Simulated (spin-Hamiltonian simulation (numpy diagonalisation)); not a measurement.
# Simulated EPR of Cr⁵⁺

A spin Hamiltonian for Cr⁵⁺, solved numerically at 9.4 GHz and averaged over a powder, gives this EPR spectrum. It is a simulation with set parameters, not a fit to a sample.

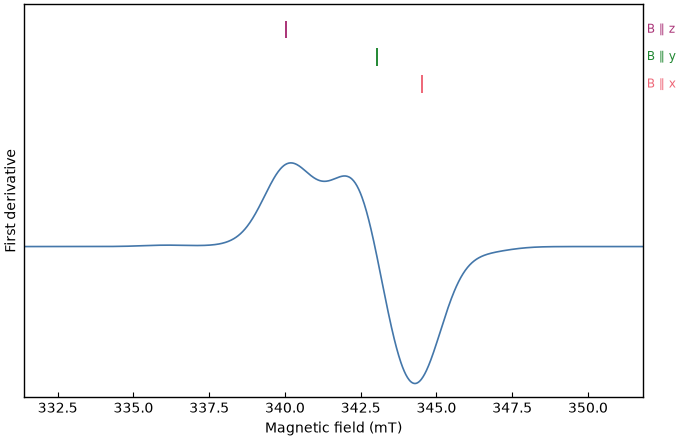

| parameter | value |
| --- | --- |
| electron spin S | 1/2 |
| g along x, y, z | 1.9494, 1.9579, 1.9752 |
| A(⁵³Cr) along x, y, z (MHz) | 41.2, 41.2, 73.2 |
| isotopes | natural (9.5 % ⁵³Cr) |
| neighbouring atoms | 3 × C, 55.4 MHz (isotropic) and a dipolar part of 1.20 MHz to ¹³C |
| microwave frequency (GHz) | 9.4 |
| line width, peak to peak (mT) | 1.5 |

The marks above the curve show where single crystallites absorb with the field along the named axis, hyperfine splitting left out. The main signal is spread out because g depends on direction. It starts near 340.0 mT, where crystallites with the axis of largest g (1.9752) along the field absorb, and ends near 344.5 mT (g = 1.9494). Only 9.5 % of Cr atoms are ⁵³Cr, so its hyperfine splitting of 1.5 to 2.6 mT hardly shows. Only 1.1 % of C atoms are ¹³C, so the three neighbouring C atoms add no more than weak satellites.
